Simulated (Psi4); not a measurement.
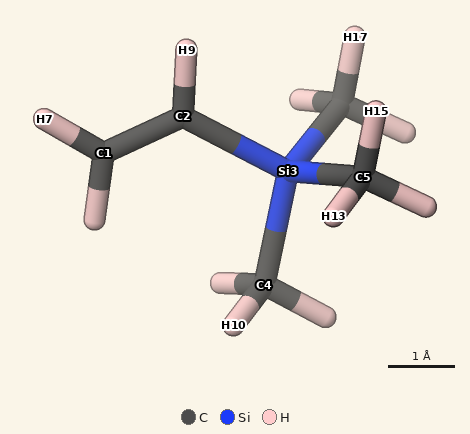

**Figure 1.** The structure as given in the input (stick view, seen at an oblique angle; atoms are numbered from 1 in the order of the input). Bond lengths as drawn: C–C 1.33 Å, C–H 1.09 Å and C–Si 1.87 to 1.88 Å.

## Single-point calculation, with input and output: C$_{5}$H$_{12}$Si

C$_{5}$H$_{12}$Si, SMILES C=C[Si](C)(C)C, computed with CAM-B3LYP/def2-SVP, RKS (Psi4 1.11).

The geometry comes from this level: PBE0-D4/def2-TZVP.

**The input (input.inp)**
```
memory 1.6 GB

molecule mol {
  0 1
  C
  C 1 R2
  Si 2 R3 1 A3
  C 3 R4 2 A4 1 D4
  C 3 R5 2 A5 1 D5
  C 3 R6 2 A6 1 D6
  H 1 R7 2 A7 3 D7
  H 1 R8 7 A8 2 D8
  H 2 R9 1 A9 8 D9
  H 4 R10 3 A10 2 D10
  H 4 R11 10 A11 3 D11
  H 4 R12 10 A12 11 D12
  H 5 R13 3 A13 2 D13
  H 5 R14 13 A14 3 D14
  H 5 R15 13 A15 14 D15
  H 6 R16 3 A16 2 D16
  H 6 R17 16 A17 3 D17
  H 6 R18 16 A18 17 D18

  R2 = 1.330374
  R3 = 1.869185
  A3 = 124.79971
  R4 = 1.872817
  A4 = 109.69303
  D4 = -0.02928
  R5 = 1.875435
  A5 = 108.89036
  D5 = -120.53443
  R6 = 1.875447
  A6 = 108.88134
  D6 = 120.46412
  R7 = 1.086989
  A7 = 122.45959
  D7 = -179.98739
  R8 = 1.086788
  A8 = 115.75805
  D8 = -179.99527
  R9 = 1.091261
  A9 = 117.15905
  D9 = -179.99806
  R10 = 1.09301
  A10 = 111.50445
  D10 = -60.62763
  R11 = 1.093428
  A11 = 107.6485
  D11 = 121.1007
  R12 = 1.093008
  A12 = 108.08827
  D12 = 116.00983
  R13 = 1.092856
  A13 = 111.05555
  D13 = 61.70016
  R14 = 1.093598
  A14 = 108.02499
  D14 = -121.9535
  R15 = 1.093367
  A15 = 107.78679
  D15 = -116.13808
  R16 = 1.092865
  A16 = 111.0534
  D16 = -61.76104
  R17 = 1.093358
  A17 = 107.78565
  D17 = -121.90617
  R18 = 1.093609
  A18 = 108.02321
  D18 = -116.13939
  units angstrom
  symmetry c1
}

set globals {
  reference rks
}

e, wfn = energy('cam-b3lyp/def2-SVP', return_wfn=True)
```

Machine: 1 thread of AMD EPYC (Zen 3), 192 GiB of memory available, shared host.

Launched with:
```bash
psi4 -i input.inp -o input.out -n 1
```

**The program's output**
```
Psi4 1.11 release

   => Loading Basis Set <=

    Name: DEF2-SVP
    Role: ORBITAL
    Keyword: BASIS

         ---------------------------------------------------------
                                   SCF
                              RKS Reference
                        1 Threads,   1525 MiB Core
         ---------------------------------------------------------

  ==> Geometry <==

    Molecular point group: c1
    Full point group: C1

    Geometry (in Angstrom), charge = 0, multiplicity = 1:

       Center              X                  Y                   Z               Mass
    ------------   -----------------  -----------------  -----------------  -----------------
         C           -0.000050988874     1.344497390230    -2.085954098420    12.000000000000
         C           -0.000050988874     1.344497390230    -0.755580098420    12.000000000000
         SI          -0.000050988874    -0.190387793629     0.311181372854    27.976926534650
         C           -0.000952081455    -1.714939228239    -0.776561991525    12.000000000000
         C           -1.528404805397    -0.174482736353     1.397983139461    12.000000000000
         C            1.529500112720    -0.175296352386     1.396329807780    12.000000000000
         H            0.000150867179     2.261666279534    -2.669346139734     1.007825032230
         H           -0.000173506753     0.420667943046    -2.658358932824     1.007825032230
         H            0.000044901517     2.315439046407    -0.257460774133     1.007825032230
         H           -0.887430021463    -1.751144417686    -1.414932500114     1.007825032230
         H            0.002148247492    -2.619299810004    -0.161983178603     1.007825032230
         H            0.882076176730    -1.748508363275    -1.419835414327     1.007825032230
         H           -2.439437526078    -0.191529941268     0.794606796380     1.007825032230
         H           -1.546161348457    -1.043044165420     2.062243882482     1.007825032230
         H           -1.558032777626     0.722611186168     2.022319646583     1.007825032230
         H            2.439846175039    -0.194012362550     0.791951063938     1.007825032230
         H            1.560904257970     0.722369995952     2.019740284822     1.007825032230
         H            1.546988856291    -1.043259125785     2.061397783797     1.007825032230

  Running in c1 symmetry.

  Rotational constants: A =      0.10391  B =      0.06572  C =      0.06485 [cm^-1]
  Rotational constants: A =   3115.04598  B =   1970.20247  C =   1944.18343 [MHz]
  Nuclear repulsion =  299.871527132100368

  Charge       = 0
  Multiplicity = 1
  Electrons    = 56
  Nalpha       = 28
  Nbeta        = 28

  ==> Algorithm <==

  SCF Algorithm Type is DF.
  DIIS enabled.
  MOM disabled.
  Fractional occupation disabled.
  Guess Type is SAD.
  Energy threshold   = 1.00e-06
  Density threshold  = 1.00e-06
  Integral threshold = 1.00e-12

  ==> Primary Basis <==

  Basis Set: DEF2-SVP
    Blend: DEF2-SVP
    Number of shells: 74
    Number of basis functions: 148
    Number of Cartesian functions: 154
    Spherical Harmonics?: true
    Max angular momentum: 2

  ==> DFT Potential <==

   => LibXC <=

    Version 7.1.2

   => Composite Functional: CAM-B3LYP <=

    CAM-B3LYP Hyb-GGA Exchange-Correlation Functional

    Deriv               =              1
    GGA                 =           TRUE
    Meta                =          FALSE

    Exchange Hybrid     =           TRUE
    MP2 Hybrid          =          FALSE

   => Exchange Functionals <=

    0.3500         Becke 88 [omega = 0.3300]
    0.4600   Short-range recipe for B88 functional - erf [omega = 0.3300]

   => Exact (HF) Exchange <=

    0.4600            HF,LR [omega = 0.3300]
    0.1900               HF

   => Correlation Functionals <=

    0.1900   Vosko, Wilk & Nusair (VWN5)
    0.8100   Lee, Yang & Parr

   => LibXC Density Thresholds  <==

    XC_HYB_GGA_XC_CAM_B3LYP:  1.00E-14

   => Molecular Quadrature <=

    Radial Scheme          =       TREUTLER
    Pruning Scheme         =           NONE
    Nuclear Scheme         =       TREUTLER

    Blocking Scheme        =         OCTREE
    BS radius alpha        =              1
    Pruning alpha          =              1
    Radial Points          =             75
    Spherical Points       =            302
    Total Points           =         382212
    Total Blocks           =           2838
    Max Points             =            256
    Max Functions          =            145
    Weights Tolerance      =       1.00E-15

   => Loading Basis Set <=

    Name: (DEF2-SVP AUX)
    Role: JKFIT
    Keyword: DF_BASIS_SCF

  ==> Integral Setup <==

  DFHelper Memory: AOs need 0.350 GiB; user supplied 0.350 GiB.
  SCF_SUBTYPE=INCORE selected. In-core MEM_DF algorithm will be used.
  Using in-core AOs.

  ==> MemDFJK: Density-Fitted J/K Matrices <==

    J tasked:                   Yes
    K tasked:                   Yes
    wK tasked:                  Yes
    Omega:                3.300E-01
    Memory [MiB]:               358
    Algorithm:                 Core
    Schwarz Cutoff:           1E-12
    Mask sparsity (%):       3.0405
    Fitting Condition:        1E-10

   => Auxiliary Basis Set <=

  Basis Set: (DEF2-SVP AUX)
    Blend: DEF2-UNIVERSAL-JKFIT
    Number of shells: 235
    Number of basis functions: 719
    Number of Cartesian functions: 840
    Spherical Harmonics?: true
    Max angular momentum: 4

  Cached 50.0% of DFT collocation blocks in 0.561 [GiB].

  Minimum eigenvalue in the overlap matrix is 2.6726513946E-03.
  Reciprocal condition number of the overlap matrix is 4.3947483817E-04.
    Using symmetric orthogonalization.

  ==> Pre-Iterations <==

  SCF Guess: Superposition of Atomic Densities via on-the-fly atomic UHF (no occupation information).

   -------------------------
    Irrep   Nso     Nmo
   -------------------------
     A        148     148
   -------------------------
    Total     148     148
   -------------------------

  ==> Iterations <==

                           Total Energy        Delta E     RMS |[F,P]|

   @DF-RKS iter SAD:  -485.91338734986022   -4.85913e+02   0.00000e+00
   @DF-RKS iter   1:  -486.40550724444347   -4.92120e-01   6.47393e-03 DIIS/ADIIS
   @DF-RKS iter   2:  -486.55953713442932   -1.54030e-01   5.31739e-03 DIIS/ADIIS
   @DF-RKS iter   3:  -486.89848039241394   -3.38943e-01   2.61570e-04 DIIS/ADIIS
   @DF-RKS iter   4:  -486.89888008020591   -3.99688e-04   2.26240e-04 DIIS/ADIIS
   @DF-RKS iter   5:  -486.89945857162991   -5.78491e-04   2.80539e-05 DIIS
   @DF-RKS iter   6:  -486.89946699515923   -8.42353e-06   1.24617e-05 DIIS
   @DF-RKS iter   7:  -486.89946891339656   -1.91824e-06   1.54145e-06 DIIS
   @DF-RKS iter   8:  -486.89946894376624   -3.03697e-08   4.65661e-07 DIIS
  Energy and wave function converged.

  ==> Post-Iterations <==

   Electrons on quadrature grid:
      Ntotal   =   56.0001442265 ; deviation = 1.442e-04

    Orbital Energies [Eh]
    ---------------------

    Doubly Occupied:

       1A    -66.162948     2A    -10.259051     3A    -10.238650
       4A    -10.231608     5A    -10.230099     6A    -10.230070
       7A     -5.332163     8A     -3.694422     9A     -3.694113
      10A     -3.694011    11A     -0.831543    12A     -0.783642
      13A     -0.748852    14A     -0.746895    15A     -0.636505
      16A     -0.546364    17A     -0.507840    18A     -0.486613
      19A     -0.473603    20A     -0.470624    21A     -0.453289
      22A     -0.450961    23A     -0.444642    24A     -0.442255
      25A     -0.368955    26A     -0.360104    27A     -0.352685
      28A     -0.324930

    Virtual:

      29A      0.049273    30A      0.092065    31A      0.123718
      32A      0.134165    33A      0.148226    34A      0.151016
      35A      0.164627    36A      0.166459    37A      0.177689
      38A      0.182678    39A      0.203359    40A      0.204604
      41A      0.212465    42A      0.218039    43A      0.226894
      44A      0.233669    45A      0.281490    46A      0.345392
      47A      0.388591    48A      0.408787    49A      0.419916
      50A      0.476680    51A      0.482064    52A      0.494743
      53A      0.509192    54A      0.566076    55A      0.571200
      56A      0.592815    57A      0.598248    58A      0.612269
      59A      0.650407    60A      0.654027    61A      0.668577
      62A      0.676595    63A      0.685197    64A      0.687523
      65A      0.703061    66A      0.708534    67A      0.715979
      68A      0.719311    69A      0.738283    70A      0.747322
      71A      0.747807    72A      0.754907    73A      0.760875
      74A      0.764582    75A      0.803975    76A      0.810274
      77A      0.816328    78A      0.865647    79A      0.894581
      80A      0.932852    81A      0.939590    82A      0.977363
      83A      0.980074    84A      0.984895    85A      1.030846
      86A      1.049671    87A      1.210085    88A      1.255689
      89A      1.270182    90A      1.303505    91A      1.331635
      92A      1.342253    93A      1.450917    94A      1.503128
      95A      1.532705    96A      1.615422    97A      1.617192
      98A      1.618372    99A      1.624531   100A      1.680438
     101A      1.744339   102A      1.802564   103A      1.806782
     104A      1.809386   105A      1.828863   106A      1.855600
     107A      1.857444   108A      1.893953   109A      1.903422
     110A      1.915549   111A      1.966105   112A      2.001314
     113A      2.006150   114A      2.009580   115A      2.019690
     116A      2.039853   117A      2.040598   118A      2.060008
     119A      2.089986   120A      2.095183   121A      2.130459
     122A      2.168794   123A      2.313637   124A      2.356352
     125A      2.361141   126A      2.408957   127A      2.420463
     128A      2.472344   129A      2.511626   130A      2.523076
     131A      2.533292   132A      2.545179   133A      2.561978
     134A      2.564550   135A      2.583422   136A      2.771210
     137A      2.785456   138A      2.788290   139A      2.842132
     140A      2.866476   141A      3.001776   142A      3.008880
     143A      3.012542   144A      3.024524   145A      3.034098
     146A      3.040103   147A      3.071975   148A      3.287948

    Final Occupation by Irrep:
              A
    DOCC [    28 ]
    NA   [    28 ]
    NB   [    28 ]

  @DF-RKS Final Energy:  -486.89946894376624

   => Energetics <=

    Nuclear Repulsion Energy =            299.8715271321003684
    One-Electron Energy =               -1260.8681462010335963
    Two-Electron Energy =                 512.5241465310225522
    DFT Exchange-Correlation Energy =     -38.4269964058555615
    Empirical Dispersion Energy =           0.0000000000000000
    VV10 Nonlocal Energy =                  0.0000000000000000
    Total Energy =                       -486.8994689437662373

Computation Completed

Properties will be evaluated at   0.000000,   0.000000,   0.000000 [a0]

Properties computed using the SCF density matrix

 Multipole Moments:

 ------------------------------------------------------------------------------------
     Multipole            Electronic (a.u.)      Nuclear  (a.u.)        Total (a.u.)
 ------------------------------------------------------------------------------------

 L = 1.  Multiply by 2.5417464519 to convert [e a0] to [Debye]
 Dipole X            :         -0.0008797            0.0008654           -0.0000144
 Dipole Y            :          1.9628482           -2.0178761           -0.0550280
 Dipole Z            :         -1.0727823            1.1039445            0.0311622
 Magnitude           :                                                    0.0632389

 ------------------------------------------------------------------------------------

	total time  =         30 seconds =       0.50 minutes

    Psi4 run time: 0:00:30.51
```

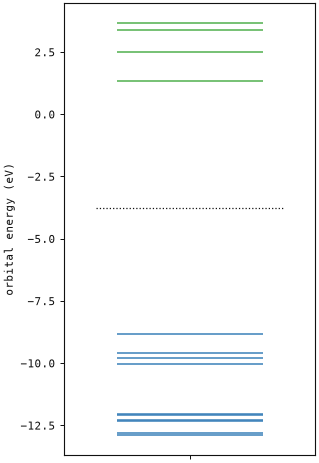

**Figure 2.** Orbital energies near the frontier; the dotted line parts filled from empty levels, and levels within 0.02 eV of each other stand side by side. Highest filled −8.84 eV, lowest empty 1.34 eV, 10.18 eV apart.

**Summary**

```json
{"quantity": "outcome", "value": "converged"}
{"quantity": "total energy", "value": "−486.899469 hartree"}
{"quantity": "basis functions", "value": "148"}
{"quantity": "HOMO", "value": "−8.84 eV"}
{"quantity": "LUMO", "value": "1.34 eV"}
{"quantity": "dipole moment", "value": "0.16 D"}
{"quantity": "wall time", "value": "32 s"}
{"quantity": "peak memory", "value": "1.2 GiB"}
```
